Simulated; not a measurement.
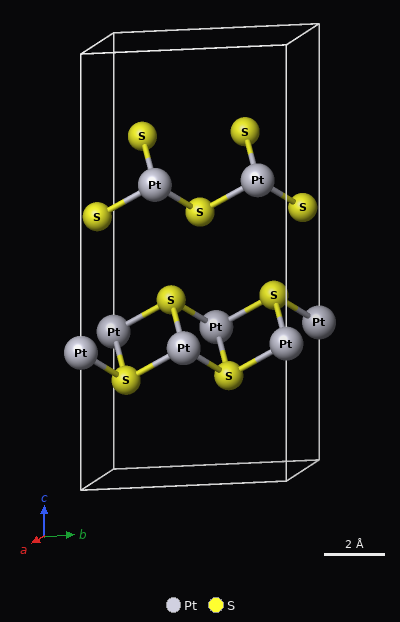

The structure as given in the input (ball-and-stick view of the 1 × 2 repeat of the cell, with the vacuum cut short, seen slightly off an axis). An atom can appear more than once, as a periodic image.

**Run report: PtS$_{2}$, geometry relaxation (part 1 of 2)**

PtS$_{2}$ (slab, 6 atoms in the cell), computed with DFT PBE+D3(BJ), scalar-relativistic, plane waves, PAW, PAW set soft_1, no spin polarisation.

The input holds or restrains some coordinates. Forces given for the steps count only the free coordinates.

Input file
```yaml
crystal:
  lattice:
    - [3.5413053603, 0.0, 0.0]
    - [-1.7706526802, 3.0668604046, 0.0]
    - [0.0, 0.0, 22.4677553664]
  atoms:
    - { symbol: Pt, position: [0.0, 0.0, 0.255648992] }
    - { symbol: S, position: [0.3333333333, 0.6666666667, 0.3106188577] }
    - { symbol: S, position: [0.6666666667, 0.3333333333, 0.2002870303] }
    - { symbol: Pt, position: [-0.1666666667, 0.6666666667, 0.503463245] }
    - { symbol: S, position: [0.1666666667, 1.3333333333, 0.5588246834] }
    - { symbol: S, position: [0.5, 1.0, 0.4484896166] }
basis:
  ecutwfc: 420
kpoints:
  mp_grid: { grid: [9, 9, 1] }
hamiltonian:
  xc: pbe
  pseudopotentials: { kind: paw, paw: { folder: soft_1 } }
  dispersion: d3bj
scf:
  occupations: { method: gaussian, width: 0.05 }
output:
  forces: true
  eigenvalues: true
relax:
  adjacent_minimum: "off"
  f_tol: 0.003
  max_steps: 20
  constraints: [{ site: 2 }, { sites: [0, 1, 3, 4, 5], fix: xy }]
efield:
  axis: 3
  dipole_correction: true
  ramp_width: 0.04
```

Run on 1 thread of Arm Neoverse V1, 24 GiB of memory available, shared host.

Launched with:
```bash
dft run input.yaml --threads 1 --pin off --max-ram 3072MiB --backend cpu --events-out ev --progress --plain --runs-dir out
```

Output
```
Engine: dft, aarch64-unknown-linux-gnu
Pseudopotentials: kind: paw
Pseudopotential: Pt, paw, valence charge 18, recommended cutoff 420 eV (normal), [file]
Pseudopotential: S, paw, valence charge 6, recommended cutoff 420 eV (normal), [file]
Functional definition: PBE
  parameter kappa = 0.804
  parameter beta = 0.06672455060314922
  exchange = pbe_x(kappa = kappa, mu = beta*pi^2/3)
  correlation = pbe_c(beta = beta)
Crystal: 6 atoms, lattice volume = 244.015 Å³
Basis set: ecut = 420 eV, 4713 PW (Γ), exchange–correlation on 48×48×320 points (8 copies of the dense FFT grid, shifted against one another)
Bands: 36, of which v1, the nominal top of the filled ones, is band 30 counted from 1 (29 counted from 0)
Symmetry: 2 space group operations
k-points: 25 of 81 (time reversal used)
Non-local potential: Pt, projectors of the file, l = 0: 3, l = 1: 2, l = 2: 2, l = 3: 1
Non-local potential: S, projectors of the file, l = 0: 2, l = 1: 2, l = 2: 1
PAW form: soft (Blöchl's): semilocal exchange-correlation on the pseudo side does not see the compensation charge
PAW one-centre angular grid: Pt, 590 points (default); XC on 64 Gauss nodes
PAW one-centre angular grid: S, 110 points (default); XC on 64 Gauss nodes
Initial density: superposition of atomic densities (neutral atoms: chi_scale 0, normalization atom)
Initial wavefunctions: pseudopotential atomic-orbital guess
Functional: x = pbe(κ = 0.804, μ = 0.2195149727645171), c = pbe(β = 0.06672455060314922)
SCF iter   1: F=—  HF=-28664.406667 eV  |F-HF|=—  |Δ(HF+E_count)|=         —  Δρ=6.91e-2  dr2=1.43e1  ethr=3.10e-3  p=-0.000 e·Å  D=-4.34e-6 V/Å  ΔV_dip=0.00 eV  dr2_dipole=1.78e-7  V_vac-E_F(+/−)=4.74/4.74 eV  ⟨swp⟩=11.4  Hψ=5112  notcnv=0
efield: sawtooth ramp at fractional position 0.8596 (placed from the atoms, in the widest stretch of the axis that holds none; the zero of the levels goes with the place), width 0.0400; the density the first Hamiltonian is built on has a dipole p = -0.000 e·Å; the dipole correction subtracts the counter field D = -4.34e-6 V/Å, which shifts the + side's vacuum level by +0.00 eV against the − side's; the planar-averaged density in the ramp window peaks in size at 5.9e-6 e/Å³
preconditioner: auto → Resta (q_TF=auto, 2.159 Å⁻¹)  ε∞=4.4  [insulator: Δε(μ)=1.423 eV  Ē_g=8.507 eV  σ=0.050 eV  W_gap=1.00  n_scr=44 (ndim 8)  ℏωp=15.8 eV  f_vac=0.500  D(μ)=0.00/eV (n_scr^D=0)  ε∞_Penn≈4.4  vacuum switching on, ρ_ref=5.2e-3 e/Å³]
SCF iter   2: F=—  HF=-28662.205869 eV  |F-HF|=—  |Δ(HF+E_count)|=    2.20e0  Δρ=2.71e-2  dr2=2.48e0  ethr=3.10e-3  p=0.000 e·Å  D=5.53e-5 V/Å  ΔV_dip=-0.00 eV  dr2_dipole=5.53e-7  V_vac-E_F(+/−)=5.69/5.69 eV  ⟨swp⟩=3.9  Hψ=2466  notcnv=0  defer=50
SCF iter   3: F=—  HF=-28661.764654 eV  |F-HF|=—  |Δ(HF+E_count)|=   4.41e-1  Δρ=1.30e-2  dr2=1.55e-1  ethr=3.10e-3  p=-0.000 e·Å  D=-1.83e-5 V/Å  ΔV_dip=0.00 eV  dr2_dipole=6.38e-8  V_vac-E_F(+/−)=5.44/5.44 eV  ⟨swp⟩=2.8  Hψ=1548  notcnv=0  defer=50
SCF iter   4: F=—  HF=-28661.755661 eV  |F-HF|=—  |Δ(HF+E_count)|=   8.99e-3  Δρ=1.21e-3  dr2=7.48e-3  ethr=2.58e-4  p=0.000 e·Å  D=1.58e-4 V/Å  ΔV_dip=-0.00 eV  dr2_dipole=4.89e-6  V_vac-E_F(+/−)=5.31/5.31 eV  ⟨swp⟩=2.6  Hψ=1483  notcnv=0  defer=50
SCF iter   5: F=—  HF=-28661.756288 eV  |F-HF|=—  |Δ(HF+E_count)|=   6.27e-4  Δρ=7.26e-4  dr2=7.12e-3  ethr=1.25e-5  p=-0.000 e·Å  D=-2.91e-4 V/Å  ΔV_dip=0.01 eV  dr2_dipole=1.51e-5  V_vac-E_F(+/−)=5.27/5.27 eV  ⟨swp⟩=2.0  Hψ=1300  notcnv=0  defer=50
SCF iter   6: F=—  HF=-28661.755913 eV  |F-HF|=—  |Δ(HF+E_count)|=   3.75e-4  Δρ=2.94e-4  dr2=4.41e-4  ethr=1.19e-5  p=0.000 e·Å  D=8.06e-5 V/Å  ΔV_dip=-0.00 eV  dr2_dipole=1.01e-6  V_vac-E_F(+/−)=5.29/5.29 eV  ⟨swp⟩=2.0  Hψ=959  notcnv=0  defer=50
SCF iter   7: F=—  HF=-28661.756118 eV  |F-HF|=—  |Δ(HF+E_count)|=   2.06e-4  Δρ=9.48e-5  dr2=5.71e-5  ethr=7.35e-7  p=-0.000 e·Å  D=-4.06e-5 V/Å  ΔV_dip=0.00 eV  dr2_dipole=2.70e-7  V_vac-E_F(+/−)=5.28/5.28 eV  ⟨swp⟩=2.0  Hψ=1317  notcnv=0  defer=50
SCF iter   8: F=—  HF=-28661.756150 eV  |F-HF|=—  |Δ(HF+E_count)|=   3.21e-5  Δρ=3.12e-5  dr2=1.08e-5  ethr=9.52e-8  p=0.000 e·Å  D=1.45e-4 V/Å  ΔV_dip=-0.00 eV  dr2_dipole=4.17e-6  V_vac-E_F(+/−)=5.27/5.27 eV  ⟨swp⟩=2.0  Hψ=1380  notcnv=0  defer=50
SCF iter   9: F=—  HF=-28661.756151 eV  |F-HF|=—  |Δ(HF+E_count)|=   3.67e-7  Δρ=2.09e-5  dr2=4.83e-6  ethr=1.80e-8  p=-0.000 e·Å  D=-1.06e-4 V/Å  ΔV_dip=0.00 eV  dr2_dipole=1.91e-6  V_vac-E_F(+/−)=5.27/5.27 eV  ⟨swp⟩=2.2  Hψ=1255  notcnv=0  defer=50
SCF iter  10: F=—  HF=-28661.756151 eV  |F-HF|=—  |Δ(HF+E_count)|=   2.35e-7  Δρ=8.33e-6  dr2=6.78e-7  ethr=8.06e-9  p=-0.000 e·Å  D=-3.64e-5 V/Å  ΔV_dip=0.00 eV  dr2_dipole=2.08e-7  V_vac-E_F(+/−)=5.27/5.27 eV  ⟨swp⟩=1.4  Hψ=934  notcnv=0  defer=50
SCF iter  11: F=-28661.756151 eV  HF=-28661.756151 eV  |F-HF|=8.39e-9  |Δ(HF+E_count)|=   6.52e-8  Δρ=2.30e-6  dr2=2.58e-8  ethr=3.75e-10  p=-0.000 e·Å  D=-6.41e-6 V/Å  ΔV_dip=0.00 eV  dr2_dipole=3.09e-9  V_vac-E_F(+/−)=5.27/5.27 eV  ⟨swp⟩=15.6  Hψ=4441  notcnv=0
SCF 1 converged in 11 iterations: F = -28661.756151 eV  dr2 = 2.58e-8
  greatest PAW one-centre occupation: 1.000 electrons in one spin orbital (limit 2), on the Pt atom at site 0 (counted from 0), in its partial waves of l = 0
relax step   1: F+E_penalty+E_count = -28661.75615067 eV  Δ(F+E_penalty+E_count) = +0.000e0 eV  max|allowed force component| = 3.050e-2 eV/Å  Δτ_max = 0.0000 Å  (11 SCF iters, dr2 threshold 2.25e-7 eV, accepted)
Initial density: handed on by an earlier stage of this run
Initial wavefunctions: those handed on with the density
iter 1 solved again at ethr=9.08e-5 eV; its pass at ethr=3.10e-3 eV (dr2=5.45e-2 eV) is discarded
SCF iter   1: F=—  HF=-28661.758010 eV  |F-HF|=—  |Δ(HF+E_count)|=         —  Δρ=9.04e-3  dr2=5.38e-2  ethr=9.08e-5  p=-0.000 e·Å  D=-6.83e-6 V/Å  ΔV_dip=0.00 eV  dr2_dipole=2.23e-4  V_vac-E_F(+/−)=5.30/5.30 eV  ⟨swp⟩=2.0  Hψ=3646  notcnv=0  defer=50
efield: sawtooth ramp at fractional position 0.8596 (handed on by an earlier solve), width 0.0400; the density the first Hamiltonian is built on has a dipole p = -0.000 e·Å; the dipole correction subtracts the counter field D = -6.83e-6 V/Å, which shifts the + side's vacuum level by +0.00 eV against the − side's; the planar-averaged density in the ramp window peaks in size at 8.1e-6 e/Å³
preconditioner: auto → Resta (q_TF=auto, 2.159 Å⁻¹)  ε∞=4.5  [insulator: Δε(μ)=1.252 eV  Ē_g=8.476 eV  σ=0.050 eV  W_gap=1.00  n_scr=44 (ndim 8)  ℏωp=15.8 eV  f_vac=0.506  D(μ)=0.00/eV (n_scr^D=0)  ε∞_Penn≈4.5  vacuum switching on, ρ_ref=5.2e-3 e/Å³]
SCF iter   2: F=—  HF=-28661.756015 eV  |F-HF|=—  |Δ(HF+E_count)|=   1.99e-3  Δρ=4.87e-3  dr2=1.56e-2  ethr=8.97e-5  p=0.003 e·Å  D=2.00e-3 V/Å  ΔV_dip=-0.04 eV  dr2_dipole=3.47e-4  V_vac-E_F(+/−)=5.26/5.31 eV  ⟨swp⟩=1.9  Hψ=1049  notcnv=0  defer=50
SCF iter   3: F=—  HF=-28661.758946 eV  |F-HF|=—  |Δ(HF+E_count)|=   2.93e-3  Δρ=1.39e-3  dr2=2.00e-2  ethr=2.59e-5  p=-0.006 e·Å  D=-4.32e-3 V/Å  ΔV_dip=0.10 eV  dr2_dipole=2.67e-3  V_vac-E_F(+/−)=5.38/5.28 eV  ⟨swp⟩=2.0  Hψ=1391  notcnv=0  defer=50
SCF iter   4: F=—  HF=-28661.757042 eV  |F-HF|=—  |Δ(HF+E_count)|=   1.90e-3  Δρ=3.27e-4  dr2=4.34e-4  ethr=2.59e-5  p=0.000 e·Å  D=2.03e-5 V/Å  ΔV_dip=-0.00 eV  dr2_dipole=4.11e-5  V_vac-E_F(+/−)=5.30/5.30 eV  ⟨swp⟩=2.0  Hψ=986  notcnv=0  defer=50
SCF iter   5: F=—  HF=-28661.757028 eV  |F-HF|=—  |Δ(HF+E_count)|=   1.43e-5  Δρ=1.76e-4  dr2=1.35e-4  ethr=7.23e-7  p=-0.001 e·Å  D=-6.22e-4 V/Å  ΔV_dip=0.01 eV  dr2_dipole=1.76e-5  V_vac-E_F(+/−)=5.31/5.29 eV  ⟨swp⟩=2.1  Hψ=1412  notcnv=0  defer=50
SCF iter   6: F=—  HF=-28661.757012 eV  |F-HF|=—  |Δ(HF+E_count)|=   1.58e-5  Δρ=5.13e-5  dr2=2.60e-5  ethr=2.25e-7  p=-0.000 e·Å  D=-1.87e-4 V/Å  ΔV_dip=0.00 eV  dr2_dipole=3.90e-8  V_vac-E_F(+/−)=5.30/5.30 eV  ⟨swp⟩=2.2  Hψ=1276  notcnv=0  defer=50
SCF iter   7: F=—  HF=-28661.757033 eV  |F-HF|=—  |Δ(HF+E_count)|=   2.04e-5  Δρ=2.70e-5  dr2=4.43e-6  ethr=4.34e-8  p=-0.000 e·Å  D=-2.30e-4 V/Å  ΔV_dip=0.01 eV  dr2_dipole=1.73e-6  V_vac-E_F(+/−)=5.30/5.29 eV  ⟨swp⟩=2.4  Hψ=1222  notcnv=0  defer=50
SCF iter   8: F=—  HF=-28661.757033 eV  |F-HF|=—  |Δ(HF+E_count)|=   4.26e-7  Δρ=1.61e-5  dr2=1.45e-6  ethr=7.39e-9  p=-0.000 e·Å  D=-6.01e-5 V/Å  ΔV_dip=0.00 eV  dr2_dipole=1.07e-7  V_vac-E_F(+/−)=5.30/5.30 eV  ⟨swp⟩=2.2  Hψ=1487  notcnv=0  defer=50
SCF iter   9: F=-28661.757033 eV  HF=-28661.757033 eV  |F-HF|=2.60e-8  |Δ(HF+E_count)|=   8.62e-8  Δρ=3.05e-6  dr2=3.27e-8  ethr=9.69e-11  p=-0.000 e·Å  D=-5.07e-5 V/Å  ΔV_dip=0.00 eV  dr2_dipole=8.49e-11  V_vac-E_F(+/−)=5.30/5.30 eV  ⟨swp⟩=15.0  Hψ=5284  notcnv=0
SCF 2 converged in 9 iterations: F = -28661.757033 eV  dr2 = 3.27e-8
relax step   2: F+E_penalty+E_count = -28661.75703300 eV  Δ(F+E_penalty+E_count) = -8.823e-4 eV  max|allowed force component| = 4.662e-2 eV/Å  Δτ_max = 0.0958 Å  (9 SCF iters, dr2 threshold 5.82e-8 eV, accepted)
SCF iter   1: F=—  HF=-28661.757308 eV  |F-HF|=—  |Δ(HF+E_count)|=         —  Δρ=1.19e-3  dr2=9.47e-4  ethr=1.65e-5  p=-0.000 e·Å  D=-5.11e-5 V/Å  ΔV_dip=0.00 eV  dr2_dipole=1.10e-6  V_vac-E_F(+/−)=5.29/5.29 eV  ⟨swp⟩=2.0  Hψ=1950  notcnv=0  defer=50
efield: sawtooth ramp at fractional position 0.8596 (handed on by an earlier solve), width 0.0400; the density the first Hamiltonian is built on has a dipole p = -0.000 e·Å; the dipole correction subtracts the counter field D = -5.11e-5 V/Å, which shifts the + side's vacuum level by +0.00 eV against the − side's; the planar-averaged density in the ramp window peaks in size at 8.0e-6 e/Å³
preconditioner: auto → Resta (q_TF=auto, 2.159 Å⁻¹)  ε∞=4.5  [insulator: Δε(μ)=1.228 eV  Ē_g=8.461 eV  σ=0.050 eV  W_gap=1.00  n_scr=44 (ndim 8)  ℏωp=15.8 eV  f_vac=0.505  D(μ)=0.00/eV (n_scr^D=0)  ε∞_Penn≈4.5  vacuum switching on, ρ_ref=5.2e-3 e/Å³]
SCF iter   2: F=—  HF=-28661.757247 eV  |F-HF|=—  |Δ(HF+E_count)|=   6.13e-5  Δρ=6.46e-4  dr2=2.82e-4  ethr=1.58e-6  p=-0.000 e·Å  D=-1.88e-4 V/Å  ΔV_dip=0.00 eV  dr2_dipole=3.41e-6  V_vac-E_F(+/−)=5.30/5.29 eV  ⟨swp⟩=2.0  Hψ=1475  notcnv=0  defer=50
SCF iter   3: F=—  HF=-28661.757297 eV  |F-HF|=—  |Δ(HF+E_count)|=   4.97e-5  Δρ=1.90e-4  dr2=4.44e-4  ethr=4.70e-7  p=0.001 e·Å  D=4.02e-4 V/Å  ΔV_dip=-0.01 eV  dr2_dipole=2.53e-5  V_vac-E_F(+/−)=5.29/5.29 eV  ⟨swp⟩=2.2  Hψ=1301  notcnv=0  defer=50
SCF iter   4: F=—  HF=-28661.757255 eV  |F-HF|=—  |Δ(HF+E_count)|=   4.20e-5  Δρ=3.72e-5  dr2=3.66e-6  ethr=4.70e-7  p=-0.000 e·Å  D=-5.31e-6 V/Å  ΔV_dip=0.00 eV  dr2_dipole=1.88e-7  V_vac-E_F(+/−)=5.29/5.29 eV  ⟨swp⟩=2.0  Hψ=1006  notcnv=0  defer=50
SCF iter   5: F=—  HF=-28661.757292 eV  |F-HF|=—  |Δ(HF+E_count)|=   3.74e-5  Δρ=2.11e-5  dr2=1.90e-6  ethr=6.09e-9  p=0.000 e·Å  D=5.05e-5 V/Å  ΔV_dip=-0.00 eV  dr2_dipole=1.39e-7  V_vac-E_F(+/−)=5.29/5.29 eV  ⟨swp⟩=2.5  Hψ=1617  notcnv=0  defer=50
SCF iter   6: F=—  HF=-28661.757292 eV  |F-HF|=—  |Δ(HF+E_count)|=   2.20e-7  Δρ=5.02e-6  dr2=1.48e-7  ethr=3.16e-9  p=0.000 e·Å  D=4.37e-6 V/Å  ΔV_dip=-0.00 eV  dr2_dipole=2.13e-8  V_vac-E_F(+/−)=5.29/5.29 eV  ⟨swp⟩=2.4  Hψ=1242  notcnv=0  defer=50
SCF iter   7: F=-28661.757292 eV  HF=-28661.757292 eV  |F-HF|=4.66e-8  |Δ(HF+E_count)|=   1.37e-8  Δρ=3.04e-6  dr2=5.52e-8  ethr=2.26e-10  p=0.000 e·Å  D=1.93e-5 V/Å  ΔV_dip=-0.00 eV  dr2_dipole=1.88e-8  V_vac-E_F(+/−)=5.29/5.29 eV  ⟨swp⟩=12.7  Hψ=4153  notcnv=0
SCF 3 converged in 7 iterations: F = -28661.757292 eV  dr2 = 5.52e-8
  greatest PAW one-centre occupation: 1.000 electrons in one spin orbital (limit 2), on the Pt atom at site 3 (counted from 0), in its partial waves of l = 0
relax step   3: F+E_penalty+E_count = -28661.75729191 eV  Δ(F+E_penalty+E_count) = -2.589e-4 eV  max|allowed force component| = 2.743e-3 eV/Å  Δτ_max = 0.0138 Å  (7 SCF iters, dr2 threshold 1.36e-7 eV, accepted)
iter 1 solved again at ethr=9.17e-11 eV; its pass at ethr=3.10e-3 eV (dr2=5.50e-8 eV) is discarded
SCF iter   1: F=—  HF=-28661.757314 eV  |F-HF|=—  |Δ(HF+E_count)|=         —  Δρ=3.06e-6  dr2=5.51e-8  ethr=9.17e-11  p=0.000 e·Å  D=1.93e-5 V/Å  ΔV_dip=-0.00 eV  dr2_dipole=1.88e-8  V_vac-E_F(+/−)=5.29/5.29 eV  ⟨swp⟩=1.0  Hψ=2400  notcnv=0
efield: sawtooth ramp at fractional position 0.8596 (handed on by an earlier solve), width 0.0400; the density the first Hamiltonian is built on has a dipole p = 0.000 e·Å; the dipole correction subtracts the counter field D = 1.93e-5 V/Å, which shifts the + side's vacuum level by -0.00 eV against the − side's; the planar-averaged density in the ramp window peaks in size at 8.1e-6 e/Å³
preconditioner: auto → Resta (q_TF=auto, 2.159 Å⁻¹)  ε∞=4.5  [insulator: Δε(μ)=1.230 eV  Ē_g=8.461 eV  σ=0.050 eV  W_gap=1.00  n_scr=44 (ndim 8)  ℏωp=15.8 eV  f_vac=0.505  D(μ)=0.00/eV (n_scr^D=0)  ε∞_Penn≈4.5  vacuum switching on, ρ_ref=5.2e-3 e/Å³]
SCF iter   2: F=—  HF=-28661.757292 eV  |F-HF|=—  |Δ(HF+E_count)|=   2.21e-5  Δρ=1.99e-6  dr2=3.58e-8  ethr=9.17e-11  p=-0.000 e·Å  D=-7.38e-7 V/Å  ΔV_dip=0.00 eV  dr2_dipole=7.78e-9  V_vac-E_F(+/−)=5.29/5.29 eV  ⟨swp⟩=2.3  Hψ=1370  notcnv=0
SCF iter   3: F=-28661.757292 eV  HF=-28661.757292 eV  |F-HF|=2.70e-9  |Δ(HF+E_count)|=  9.13e-10  Δρ=1.15e-6  dr2=5.13e-9  ethr=1.50e-11  p=0.000 e·Å  D=7.08e-6 V/Å  ΔV_dip=-0.00 eV  dr2_dipole=8.89e-10  V_vac-E_F(+/−)=5.29/5.29 eV  ⟨swp⟩=4.0  Hψ=3472  notcnv=0
SCF 4 converged in 3 iterations: F = -28661.757292 eV  dr2 = 5.13e-9
```
